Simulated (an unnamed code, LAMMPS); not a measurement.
# Mg2+ triflate in dimethyl carbonate and dimethoxyethane at 300 K (230 atoms): cheaper and dearer calculations compared, part 4 of 5

Aim: see how far forces, energy, pressure and gap of Mg2+ triflate in dimethyl carbonate and dimethoxyethane at 300 K (230 atoms) move when the settings change, and what each change costs. A setting counts as converged where the r.m.s. difference of forces stays under 1 % of the r.m.s. force.

unnamed code; Kohn-Sham DFT, PBE+D3(BJ), PAW (set soft_2), plane waves.

The cell: 53 C, 47 O, 112 H, 4 S, 12 F and 2 Mg. The network of contacts between molecules at the start is that of the classical potential that made the cell. The density was typed from a rule of thumb and may lie off the real one at this temperature. Only the Γ point is sampled, in a cell whose shortest periodic width is 14 Å.

So far. Step 10 (Support functions medium): Forces differ from the reference by 5.7 meV/Å r.m.s., 0.60 % of their size, within a tolerance of 1 %; the energy by -4.7 meV/atom and the pressure by -0.029 GPa. It took 2.7 min and 17 cycles; the reference's time can't be set against it, since the two runs asked for unlike analyses. Step 11 (Functional revPBE+D3(BJ)): Forces differ from the reference by 79 meV/Å r.m.s., 8.2 % of their size; the pressure by +0.62 GPa and the gap by +0.063 eV.

### Step 13. Changed: scf.algorithm = "direct_min"

Changed here: scf.algorithm = "direct_min".

This step: Kohn-Sham DFT, PBE+D3(BJ), PAW (set soft_2), plane waves (unnamed code).

Input file input.yaml:

```yaml
crystal:
  lattice:
    - [13.94215, 0.0, 0.0]
    - [0.0, 13.94215, 0.0]
    - [0.0, 0.0, 13.94215]
  atoms:
    [... the 230 atom lines of step 3 ...]
kpoints:
  mp_grid: { grid: [1, 1, 1] }
hamiltonian:
  xc: pbe
  dispersion: d3bj
scf:
  occupations: { method: fixed }
  algorithm: direct_min
output:
  forces: true
  stress: true
  populations: intrinsic
  dos:
    method: { smearing: { sigma: 0.15 } }
    de: 0.1
    projected: { site_lists: { C: [C], F: [F], H: [H], Mg: [Mg], O: [O] } }
  eigenvalues: true
```

The run is started by

```bash
$ dft run input.yaml --threads 8 --pin off --max-ram 15872MiB --backend cpu --events-out ev --progress --plain --runs-dir out
```

Numbers of over 12 decimals in the logs are rounded to 6 here.

The program printed:

```text
[...]
Crystal: 230 atoms, lattice volume = 2710.125 Å³
Basis set: ecut = 420 eV, 52923 PW (Γ), exchange–correlation on 192×192×192 points (8 copies of the dense FFT grid, shifted against one another)
Bands: 597, of which v1, the nominal top of the filled ones, is band 367 counted from 1 (366 counted from 0)
Symmetry: 1 space group operations
[...]
k-points: 1
[...]
SCF iter   1: F=—  HF=-58890.386429 eV  |F-HF|=—  |Δ(HF+E_count)|=         —  Δρ=5.20e-3  dr2=1.07e0  ethr=1.77e-3  ⟨swp⟩=10.0  Hψ=3327  notcnv=0
[...]
SCF iter   6: F=—  HF=-58890.108905 eV  |F-HF|=—  |Δ(HF+E_count)|=   1.14e-5  Δρ=4.55e-6  dr2=3.47e-7  ethr=5.72e-9  ⟨swp⟩=4.0  Hψ=1623  notcnv=0
SCF iter   7: F=-58890.108905 eV  HF=-58890.108905 eV  |F-HF|=9.58e-9  |Δ(HF+E_count)|=  5.17e-10  Δρ=8.87e-7  dr2=1.17e-8  ethr=4.73e-11  ⟨swp⟩=5.0  Hψ=1965  notcnv=0
SCF 1 converged in 7 iterations: F = -58890.108905 eV  dr2 = 1.17e-8
[...]
SCF converged after 7 iterations
[...]
Free energy (F): -58890.108905 eV
[...]
Internal energy: -58890.108905 eV  (E = F + TS)
E sigma→0 (E₀):  -58890.108905 eV
Fermi energy:    -0.417566 eV
[...]
Σ components = -58890.108905   (vs F -58890.108905, Δ=0.00e0)
--- Forces (eV/Å), atoms counted from 1 ---
  atom   1  C     -1.18886435    -1.23264002    -0.36167727
  atom   2  O      0.40972313    -2.07956769    -0.90296663
  atom   3  C      0.02626170     0.76419921     2.15311768
  atom   4  C     -1.01689762    -0.27880800    -1.32690112
[...]
atom 230  Mg     0.16963885     0.32316113    -0.94512477
  max |Σ_I F_I| component: 6.02e-5 eV/Å
--- Stress (GPa, compression-positive) ---
        1.590744       0.620095       0.528919
        0.620095       2.119367       0.030302
        0.528919       0.030302       1.490173
  P = ⅓ Tr σ = 1.7334 GPa (17.334 kbar)
--- Band table (eV) ---
[...]
--- intrinsic populations: 230 sites ---
  site symbol       q [e]
     0      C      4.3144
     1      O      6.3799
     2      C      4.1295
[...]
229     Mg      8.3827
  spilling = -0.000000 (of n_electrons = 734.000000)
```

Elapsed: 2.6 min, on 8 threads of Arm Neoverse V2, shared host; peak memory 5.4 GiB; 20 min of CPU time.

Forces differ from the reference by 0.012 meV/Å r.m.s., 0.0012 % of their size, well within a tolerance of 1 %. It took 2.6 min and 7 cycles; the reference's time can't be set against it, since the two runs asked for unlike analyses.

### Step 14. The ladder side by side

Each row is set against the plane-wave reference (Kohn-Sham DFT, PBE+D3(BJ), PAW (set soft_2), plane waves; r.m.s. force component 0.959 eV/Å). Energies are set beside the reference only for runs with its functional, potentials and electron count. The program adds a Pulay correction for the finite basis to its stress, so pressure follows the cutoff otherwise than in a code without one. Times are for 8 threads of Arm Neoverse V2, shared host. The reference's time includes ELF and grids, which some other runs skip.

| run | Δ force, r.m.s. (meV/Å) | share of r.m.s. force (%) | Δ energy (meV/atom) | Δ pressure (GPa) | Δ gap (eV) | cycles | time | host memory (GiB) |
| --- | --- | --- | --- | --- | --- | --- | --- | --- |
| reference | - | - | - | - | - | 11 | 38 s | 4.3 |
| cutoff 250 eV | 345 | 36.0 | 717 | 2.03 | 0.0101 | 12 | 21 s | 2.3 |
| cutoff 200 eV | 748 | 78.0 | 2461 | 1.49 | 0.0668 | 11 | 17 s | 1.8 |
| functional r2SCAN+D3(BJ) (500 eV) | 201 | 21.0 | - | -1.99 | 0.581 | 11 | 77 s | 8.7 |
| support functions low | 5.71 | 0.595 | -4.74 | -0.0279 | -0.0015 | 15 | 2.3 min | 6.9 |
| rPW86 exchange with PBE correlation+rVV10 | 137 | 14.3 | - | 0.645 | -0.0277 | 11 | 49 s | 5.1 |
| functional HSE06+D3(BJ) | 332 | 34.6 | - | -2.89 | 1.81 | 21 | 13 min | 12 |
| support functions medium | 5.72 | 0.596 | -4.74 | -0.029 | -0.0011 | 17 | 2.7 min | 7.2 |
| functional revPBE+D3(BJ) | 78.5 | 8.19 | - | 0.621 | 0.0632 | 11 | 36 s | 4.3 |
| scf.algorithm = "direct_min" | 0.012 | 0.0012 | 0 | 0 | 0 | 7 | 2.6 min | 5.4 |

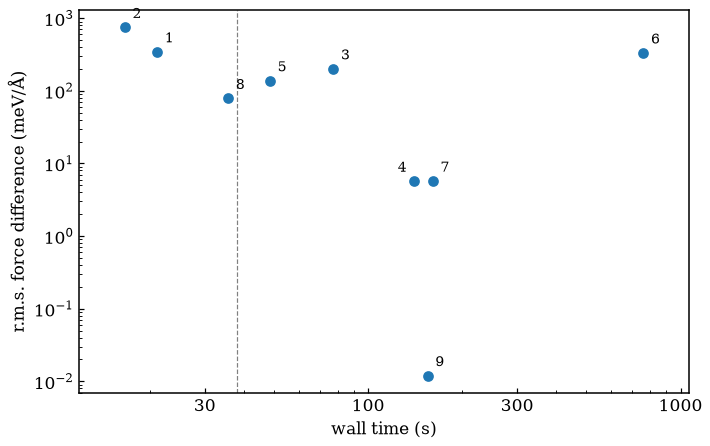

Force difference from the reference against wall time; the dashed line marks the reference's time. Points: 1 cutoff 250 eV; 2 cutoff 200 eV; 3 functional r2SCAN+D3(BJ) (500 eV); 4 support functions low; 5 rPW86 exchange with PBE correlation+rVV10; 6 functional HSE06+D3(BJ); 7 support functions medium; 8 functional revPBE+D3(BJ); 9 scf.algorithm = "direct_min".

### Step 15. The reference in detail

With the settings judged, the reference run is read for its physics.

Neighbours are counted within 1.34 Å (H-C), 1.85 Å (C-C), 1.73 Å (C-O), 1.62 Å (C-F), 2.21 Å (C-S), 1.88 Å (O-S), 2.58 Å (O-Mg).

Length of the force by element and coordination:

| element | coordination | atoms | mean length of the force (eV/Å) | spread | least | most |
| --- | --- | --- | --- | --- | --- | --- |
| C | all | 53 | 2.05 | 0.826 | 0.628 | 4.61 |
| C | 3 | 7 | 2.61 | 1.28 | 1.06 | 4.61 |
| C | 4 | 46 | 1.96 | 0.695 | 0.628 | 3.74 |
| F | all | 12 | 0.698 | 0.335 | 0.169 | 1.38 |
| H | all | 112 | 0.983 | 0.627 | 0.156 | 4.15 |
| Mg | all | 2 | 0.993 | 0.0205 | 0.972 | 1.01 |
| O | all | 47 | 1.61 | 0.778 | 0.287 | 3.90 |
| O | 1 | 12 | 1.59 | 0.640 | 0.426 | 2.78 |
| O | 2 | 30 | 1.64 | 0.873 | 0.287 | 3.90 |
| O | 3 | 5 | 1.49 | 0.338 | 0.982 | 1.90 |
| S | all | 4 | 3.76 | 1.40 | 2.05 | 5.55 |

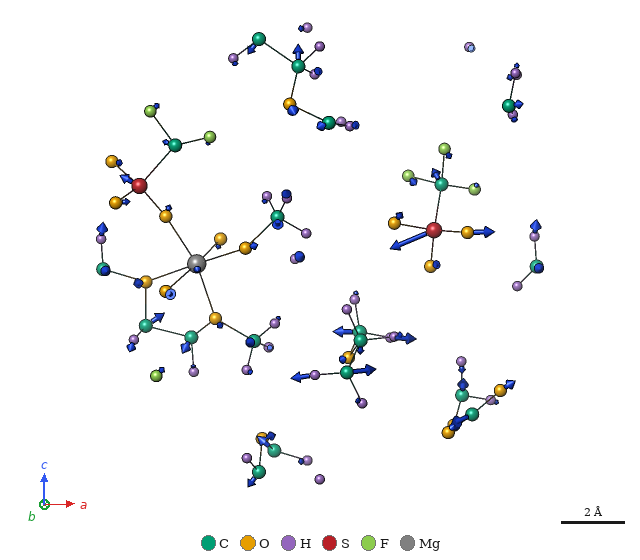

Forces as arrows; the longest in the cell is 5.55 eV/Å. Drawn is a slice 4 Å thick, seen along the normal of the ac plane. Bonds to atoms that aren't drawn are left out.

Intrinsic-atomic-orbital charges by element and coordination:

| element | coordination | atoms | mean charge (e) | spread | least | most |
| --- | --- | --- | --- | --- | --- | --- |
| C | all | 53 | -0.07 | 0.366 | -0.364 | 0.696 |
| C | 3 | 7 | 0.662 | 0.0176 | 0.646 | 0.696 |
| C | 4 | 46 | -0.181 | 0.246 | -0.364 | 0.589 |
| F | all | 12 | -0.267 | 0.0182 | -0.295 | -0.239 |
| H | all | 112 | 0.180 | 0.0183 | 0.140 | 0.224 |
| Mg | all | 2 | 1.62 | 0.0012 | 1.62 | 1.62 |
| O | all | 47 | -0.542 | 0.256 | -0.994 | -0.269 |
| O | 1 | 12 | -0.759 | 0.215 | -0.977 | -0.465 |
| O | 2 | 30 | -0.469 | 0.242 | -0.994 | -0.269 |
| O | 3 | 5 | -0.458 | 0.0088 | -0.466 | -0.445 |
| S | all | 4 | 2.25 | 0.0152 | 2.24 | 2.27 |

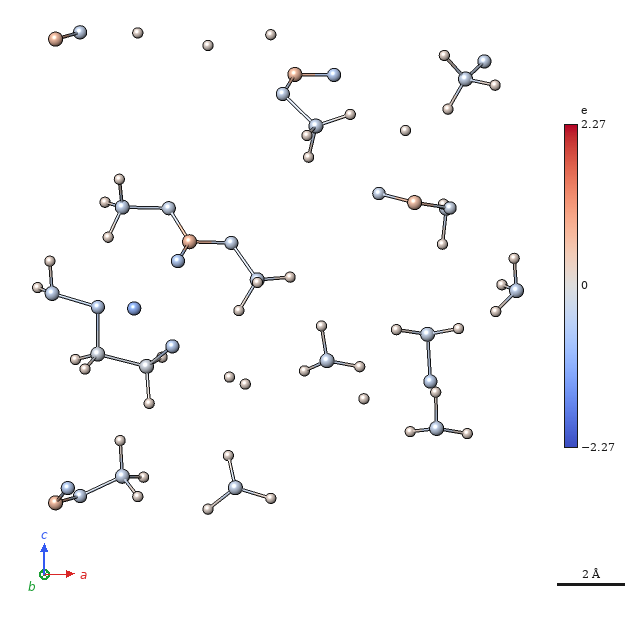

Atoms coloured by intrinsic-atomic-orbital charge. Drawn is a slice 4 Å thick, seen along the normal of the ac plane. Bonds to atoms that aren't drawn are left out.

Density of states as counts of states in windows of 1 eV (from the Fermi level), total and the larger projections:

| from (eV) | to (eV) | total | O p | C p | H s | F p | C s |
| --- | --- | --- | --- | --- | --- | --- | --- |
| -14 | -13 | 25.2 | 5.1 | 1.8 | 3.6 | 1.7 | 10.1 |
| -13 | -12 | 16.1 | 2.6 | 0.9 | 4.1 | 0.7 | 6.5 |
| -12 | -11 | 22.1 | 3.2 | 1.8 | 5.6 | 1.0 | 8.1 |
| -11 | -10 | 15.8 | 1.3 | 2.7 | 3.4 | 1.6 | 3.9 |
| -10 | -9 | 38.7 | 5.7 | 8.4 | 5.2 | 9.2 | 4.7 |
| -9 | -8 | 26.4 | 9.6 | 7.0 | 2.0 | 3.4 | 0.9 |
| -8 | -7 | 41.6 | 16.4 | 15.7 | 4.5 | 0.7 | 0.5 |
| -7 | -6 | 70.2 | 21.9 | 23.4 | 8.2 | 10.9 | 0.5 |
| -6 | -5 | 86.7 | 25.0 | 26.2 | 11.9 | 17.5 | 0.7 |
| -5 | -4 | 56.9 | 11.8 | 19.6 | 10.5 | 12.8 | 0.3 |
| -4 | -3 | 68.1 | 24.0 | 23.4 | 14.9 | 2.5 | 0.3 |
| -3 | -2 | 55.7 | 38.3 | 7.4 | 5.8 | 1.1 | 0.4 |
| -2 | -1 | 46.0 | 36.6 | 3.4 | 3.7 | 0.6 | 0.3 |
| -1 | 0 | 21.3 | 16.2 | 1.5 | 3.3 | 0.0 | 0.1 |
| 0 | 1 | 0.9 | 0.7 | 0.1 | 0.1 | 0.0 | 0.0 |
| 1 | 3 | 0.0 | 0.0 | 0.0 | 0.0 | 0.0 | 0.0 |
| 3 | 4 | 3.1 | 1.0 | 1.4 | 0.2 | 0.0 | 0.2 |
| 4 | 5 | 24.4 | 4.5 | 7.6 | 4.2 | 0.2 | 1.9 |

With fixed occupations the program's Fermi level is the highest filled level; weight inside the gap is the broadening of levels at its edges.

Between -26 and -14 eV lie 115 more states.

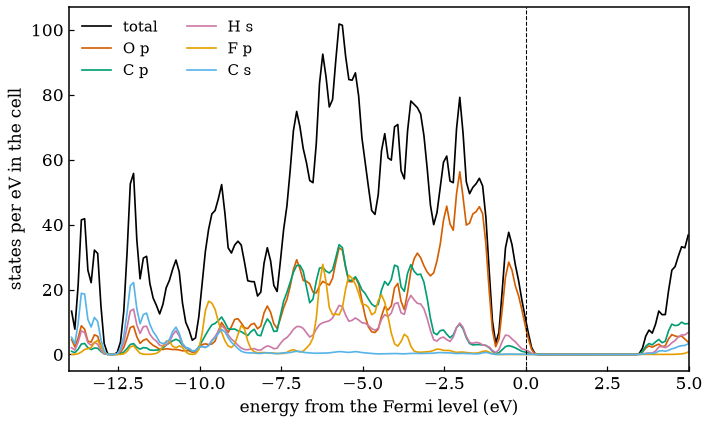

Total and projected density of states, with the broadening of the input.

Not all projections were asked for or kept, so they needn't add up to the total.

The levels nearest the highest filled one (over half full), pooled over k-points and spins:

| level less the highest filled one (eV) | occupation |
| --- | --- |
| -0.482 | 2 |
| -0.402 | 2 |
| -0.309 | 2 |
| -0.243 | 2 |
| -0.165 | 2 |
| 0 | 2 |
| 3.75 | 0 |
| 4.04 | 0 |
| 4.14 | 0 |
| 4.38 | 0 |
| 4.44 | 0 |
| 4.50 | 0 |

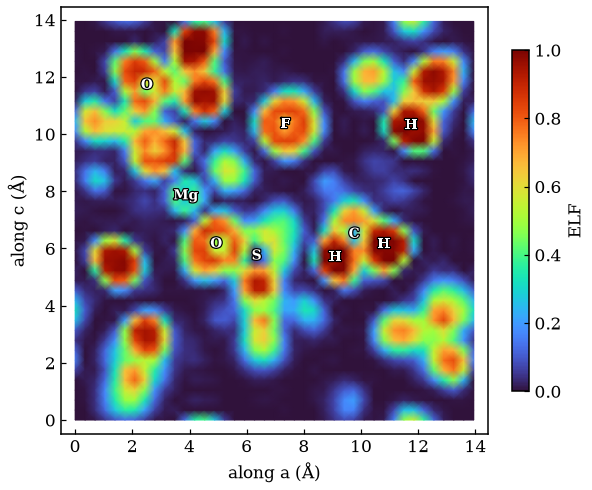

ELF in the ac plane at fractional y = 0.103, with atoms of H and C and O and F and S and Mg within 0.2 Å of it. It is the smooth field of the valence electrons, not physical close to the nuclei. The map starts off the cell's origin, so that atoms lie inside it.

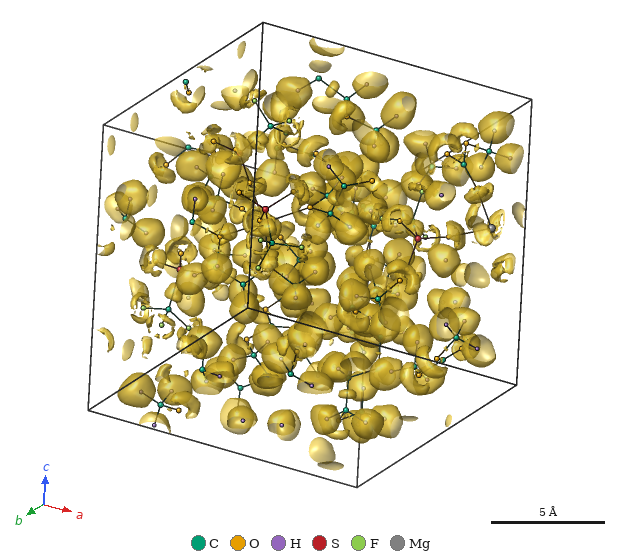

Surface of ELF = 0.85. Bonds to atoms that aren't drawn are left out.

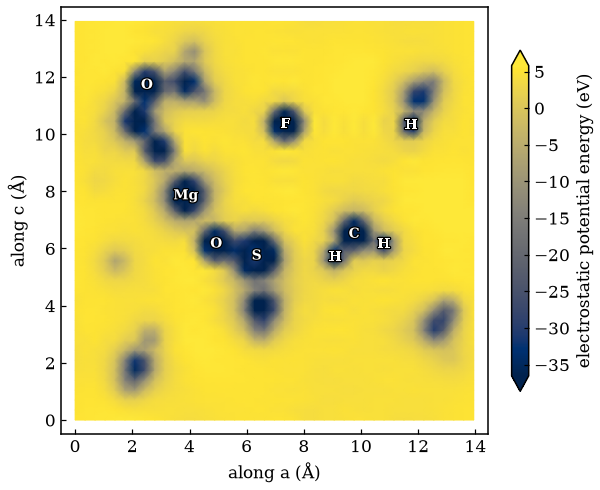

Electrostatic potential energy in the ac plane at fractional y = 0.103, with atoms of H and C and O and F and S and Mg within 0.2 Å of it. With pseudopotentials it is smooth inside the atoms' cores, unlike the true potential. The map starts off the cell's origin, so that atoms lie inside it.

Mean intrinsic-atomic-orbital charges: C -0.07, F -0.27, H +0.18, Mg +1.62, O -0.54, S +2.25 e.

[end of part 4 of 5]

[Logs are printed without paths, hosts, clocks, repeated set-up lines and the standing remarks that a program may print on its own settings, such as how far it seeks lower states.]

[Hosts, paths, dates, database ids (printed as entryN), source tags and the programs' standing remarks are cut or masked in the printed files.]
